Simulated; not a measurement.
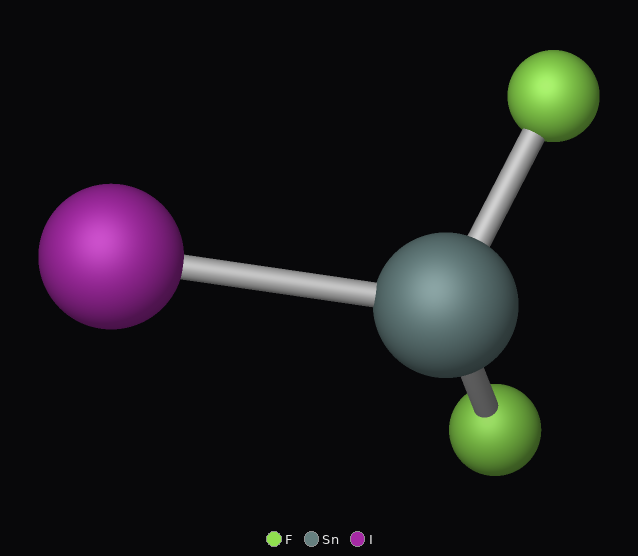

The picture shows the input geometry.

Input file:

```yaml
crystal:
  periodic: [false, false, false]
  atoms:
    - {symbol: F, position_ang: [-0.757538, -0.542155, 1.599872]}
    - {symbol: Sn, position_ang: [0.316580, 0.419469, 0.337179]}
    - {symbol: F, position_ang: [1.649890, -0.889475, -0.089190]}
    - {symbol: I, position_ang: [-1.153532, 0.951762, -1.868162]}
basis:
  gaussian: {orbitals: def2-SVP}
magnetization: {spin_polarized: false, initial_magnetization: 1}
hamiltonian: {xc: {name: revPBE}}
md: {timestep: 2 fs, n_steps: 20, ensemble: nvt_nose_hoover, temperature: 700, initial_velocities: maxwell_boltzmann, seed: 846}
```

Command:

```sh
dft run in.yaml --threads 4 --pin off --events-out ev --progress --plain --max-ram 10444MiB
```

Output (its end):

```
mean field -19364.09626411 eV, -711.6174122503 hartree, gradient 6.1e-6 eV, S^2 0.750000; 4 other end points of the search recorded, 0 dependent functions left out
the calculation of the forces begins
reference -19364.09630494 eV, -711.6174137506 hartree; 33, 32 occupied and 47, 48 virtual orbitals, 903 factors
md step    20: t =    40.00 fs  T =   286.2 K  F+E_penalty+E_count = -19364.09626411 eV  E_kin = 0.073980 eV  conserved = -19364.02553255 eV  (107 SCF iters)
Total energy: -19364.09630494 eV, -711.6174137506 hartree
Atom 0 at    -0.888194    -0.654875     1.539771 Å, force     0.776551     0.872605    -0.624136 eV/Å
Atom 1 at     0.322250     0.486813     0.324340 Å, force     0.257216    -1.960463     1.432757 eV/Å
Atom 2 at     1.598273    -0.992404    -0.204647 Å, force    -0.348858     0.721590     0.246452 eV/Å
Atom 3 at    -1.131549     0.921051    -1.829870 Å, force    -0.684909     0.366268    -1.055072 eV/Å
Dipole moment:     0.044556     0.696309    -0.116826 e Å
```

Self-consistency was reached.

The run behind this (4 atoms in its input) took 15 s of wall time on 4 threads of Intel Xeon Platinum 8488C. The host was shared with other jobs. The program was a development build.
